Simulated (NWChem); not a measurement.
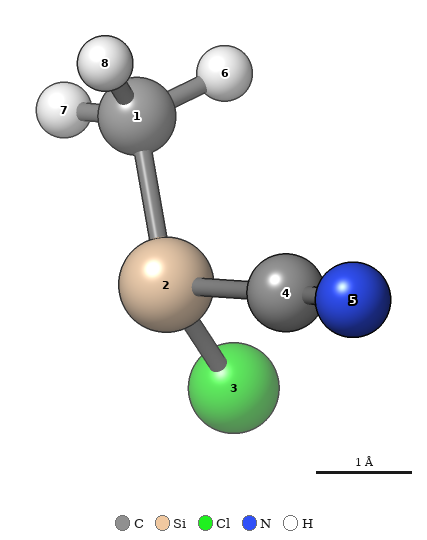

The structure (ball-and-stick view, seen at a tilt; atoms are numbered from 1 in the order of the input).

# C₂H₃ClNSi: energy and gradient calculation (part 1 of 2)

C₂H₃ClNSi, multiplicity 2, computed with PBE0/def2-SVP, UKS (NWChem 7.3.0).

The geometry comes from this level: PBE0-D4/def2-TZVP.

Input
```
start c2h3clnsi
title "C2H3ClNSi"
memory stack 880 mb heap 220 mb global 1100 mb

geometry units angstroms noautosym nocenter noautoz
  C     -0.710900    -0.544800     0.782600
  Si     0.598800     0.648200     0.225400
  Cl     2.483200    -0.092800     0.512800
  C      0.405700     0.989300    -1.574400
  N      0.241700     1.298400    -2.674300
  H     -0.600600    -1.491500     0.246800
  H     -0.626000    -0.731800     1.854000
  H     -1.699700    -0.132000     0.571400
end

basis spherical bse
  * library def2-SVP
end

dft
  xc pbe0
  mult 2
  grid fine
  convergence energy 1e-08
  iterations 100
  mulliken
  noprint "final vectors analysis"
end

task dft gradient
```

Launched with:
```bash
nwchem c2h3clnsi.nw > c2h3clnsi.out
```

What the program printed
```
Northwest Computational Chemistry Package (NWChem) 7.3.0
             --------------------------------------------------------

           Job information
           ---------------

    nwchem branch   = 7.3.0
    use scalapack   = T
    input           = c2h3clnsi.nw
    prefix          = c2h3clnsi.
    data base       = ./c2h3clnsi.db
    status          = startup
    nproc           =        1

           Memory information
           ------------------

    heap     =     28835838 doubles =      220.0 Mbytes
    stack    =    115343355 doubles =      880.0 Mbytes
    global   =    144179200 doubles =     1100.0 Mbytes (distinct from heap & stack)
    total    =    288358393 doubles =     2200.0 Mbytes
    verify   = yes
    hardfail = no

           Directory information
           ---------------------

  0 permanent = .
  0 scratch   = .

                                NWChem Input Module
                                -------------------

                                     C2H3ClNSi
                                     ---------

 Scaling coordinates for geometry "geometry" by  1.889725989
 (inverse scale =  0.529177249)

                             Geometry "geometry" -> ""
                             -------------------------

 Output coordinates in angstroms (scale by  1.889725989 to convert to a.u.)

  No.       Tag          Charge          X              Y              Z
 ---- ---------------- ---------- -------------- -------------- --------------
    1 C                    6.0000    -0.71090000    -0.54480000     0.78260000
    2 Si                  14.0000     0.59880000     0.64820000     0.22540000
    3 Cl                  17.0000     2.48320000    -0.09280000     0.51280000
    4 C                    6.0000     0.40570000     0.98930000    -1.57440000
    5 N                    7.0000     0.24170000     1.29840000    -2.67430000
    6 H                    1.0000    -0.60060000    -1.49150000     0.24680000
    7 H                    1.0000    -0.62600000    -0.73180000     1.85400000
    8 H                    1.0000    -1.69970000    -0.13200000     0.57140000

      Atomic Mass
      -----------

      C                 12.000000
      Si                27.976930
      Cl                34.968850
      N                 14.003070
      H                  1.007825

 Effective nuclear repulsion energy (a.u.)     238.5326049437

            Nuclear Dipole moment (a.u.)
            ----------------------------
        X                 Y               Z
 ---------------- ---------------- ----------------
    89.8224556892    31.9320228372   -16.8667493111

            XYZ format geometry
            -------------------
     8
 geometry
 C                    -0.71090000    -0.54480000     0.78260000
 Si                    0.59880000     0.64820000     0.22540000
 Cl                    2.48320000    -0.09280000     0.51280000
 C                     0.40570000     0.98930000    -1.57440000
 N                     0.24170000     1.29840000    -2.67430000
 H                    -0.60060000    -1.49150000     0.24680000
 H                    -0.62600000    -0.73180000     1.85400000
 H                    -1.69970000    -0.13200000     0.57140000

 ==============================================================================
                                internuclear distances
 ------------------------------------------------------------------------------
       center one      |      center two      | atomic units |  angstroms
 ------------------------------------------------------------------------------
    2 Si               |   1 C                |     3.50952  |     1.85716
    3 Cl               |   2 Si               |     3.86478  |     2.04515
    4 C                |   2 Si               |     3.48085  |     1.84199
    5 N                |   4 C                |     2.18116  |     1.15422
    6 H                |   1 C                |     2.06620  |     1.09338
    7 H                |   1 C                |     2.06151  |     1.09091
    8 H                |   1 C                |     2.06382  |     1.09212
 ------------------------------------------------------------------------------
                         number of included internuclear distances:          7
 ==============================================================================

 ==============================================================================
                                 internuclear angles
 ------------------------------------------------------------------------------
        center 1       |       center 2       |       center 3       |  degrees
 ------------------------------------------------------------------------------
    2 Si               |   1 C                |   6 H                |   109.76
    2 Si               |   1 C                |   7 H                |   110.48
    2 Si               |   1 C                |   8 H                |   109.74
    6 H                |   1 C                |   7 H                |   108.97
    6 H                |   1 C                |   8 H                |   108.90
    7 H                |   1 C                |   8 H                |   108.98
    1 C                |   2 Si               |   3 Cl               |   112.02
    1 C                |   2 Si               |   4 C                |   109.77
    3 Cl               |   2 Si               |   4 C                |   107.52
    2 Si               |   4 C                |   5 N                |   174.62
 ------------------------------------------------------------------------------
                            number of included internuclear angles:         10
 ==============================================================================

 Summary of "ao basis" -> "" (spherical)
 ------------------------------------------------------------------------------
       Tag                 Description            Shells   Functions and Types
 ---------------- ------------------------------  ------  ---------------------
 *                          def2-SVP                  on all atoms

                                 NWChem DFT Module
                                 -----------------

                                     C2H3ClNSi

                      Basis "ao basis" -> "ao basis" (spherical)
                      -----
  [basis functions not shown]

 Summary of "ao basis" -> "ao basis" (spherical)
 ------------------------------------------------------------------------------
       Tag                 Description            Shells   Functions and Types
 ---------------- ------------------------------  ------  ---------------------
 C                          def2-SVP                 6       14   3s2p1d
 Si                         def2-SVP                 8       18   4s3p1d
 Cl                         def2-SVP                 8       18   4s3p1d
 N                          def2-SVP                 6       14   3s2p1d
 H                          def2-SVP                 3        5   2s1p

 Summary of "ao basis" -> "ao basis" (spherical)
 ------------------------------------------------------------------------------
       Tag                 Description            Shells   Functions and Types
 ---------------- ------------------------------  ------  ---------------------
 C                          def2-SVP                 6       14   3s2p1d
 Si                         def2-SVP                 8       18   4s3p1d
 Cl                         def2-SVP                 8       18   4s3p1d
 N                          def2-SVP                 6       14   3s2p1d
 H                          def2-SVP                 3        5   2s1p

  Caching 1-el integrals
  itol2e modified to match energy
  convergence criterion.
  tol_rho modified to match energy
  convergence criterion.

            General Information
            -------------------
          SCF calculation type: DFT
          Wavefunction type:  spin polarized.
          No. of atoms     :     8
          No. of electrons :    53
           Alpha electrons :    27
            Beta electrons :    26
          Charge           :     0
          Spin multiplicity:     2
          Use of symmetry is: off; symmetry adaption is: off
          Maximum number of iterations: 100
          AO basis - number of functions:    93
                     number of shells:    43
          Convergence on energy requested:  1.00D-08
          Convergence on density requested:  1.00D-05
          Convergence on gradient requested:  5.00D-04

              XC Information
              --------------
                         PBE0 Method XC Functional
                     Hartree-Fock (Exact) Exchange  0.250
          PerdewBurkeErnzerhof Exchange Functional  0.750
            Perdew 1991 LDA Correlation Functional  1.000 local
           PerdewBurkeErnz. Correlation Functional  1.000 non-local

             Grid Information
             ----------------
          Grid used for XC integration:  fine
          Radial quadrature: Mura-Knowles
          Angular quadrature: Lebedev.
          Tag              B.-S. Rad. Rad. Pts. Rad. Cut. Ang. Pts.
          ---              ---------- --------- --------- ---------
          C                   0.70       70          11.0       590
          Si                  1.10      123           9.0       770
          Cl                  1.00      123          11.0       770
          N                   0.65       70          12.0       590
          H                   0.35       60          11.0       590
          Grid pruning is: on
          Number of quadrature shells:   636
          Spatial weights used:  Erf1

          Convergence Information
          -----------------------
          Convergence aids based upon iterative change in
          total energy or number of iterations.
          Levelshifting, if invoked, occurs when the
          HOMO/LUMO gap drops below (HL_TOL):  1.00D-02
          DIIS, if invoked, will attempt to extrapolate
          using up to (NFOCK): 10 stored Fock matrices.

                    Damping( 0%)  Levelshifting(0.5)       DIIS
                  --------------- ------------------- ---------------
          dE  on:    start            ASAP                start
          dE off:    2 iters        100 iters           100 iters

      Screening Tolerance Information
      -------------------------------
          Density screening/tol_rho:  1.00D-11
          AO Gaussian exp screening on grid/accAOfunc:  18
          CD Gaussian exp screening on grid/accCDfunc:  20
          XC Gaussian exp screening on grid/accXCfunc:  20
          Schwarz screening/accCoul:  1.00D-09

      Superposition of Atomic Density Guess
      -------------------------------------

 Sum of atomic energies:        -879.05370321

      Non-variational initial energy
      ------------------------------

 Total energy =    -881.006084
 1-e energy   =   -1685.932974
 2-e energy   =     566.394285
 HOMO         =      -0.144180
 LUMO         =      -0.002738

   Time after variat. SCF:      0.4

     ---------------------------------------------
      Total Density - Mulliken Population Analysis
     ---------------------------------------------

    Atom       Charge   Shell Charges
 -----------   ------   -------------------------------------------------------
    1 C    6     6.53   1.99  0.96  0.27  2.10  1.20  0.01
    2 Si  14    13.09   2.00  1.99  1.00  0.27  5.93  0.89  0.82  0.18
    3 Cl  17    17.37   2.00  1.99  1.22  0.72  5.94  2.14  3.33  0.01
    4 C    6     5.92   1.99  1.03  0.37  1.70  0.79  0.05
    5 N    7     7.52   1.99  1.13  0.60  2.36  1.40  0.03
    6 H    1     0.85   0.65  0.18  0.03
    7 H    1     0.86   0.65  0.18  0.03
    8 H    1     0.86   0.65  0.18  0.03

     --------------------------------------------
      Spin Density - Mulliken Population Analysis
     --------------------------------------------
```

Cost: the NWChem run behind this (8 atoms in its input) needed 52 s on one thread of AMD EPYC 7R43 (Zen 3). The host was shared with other jobs.
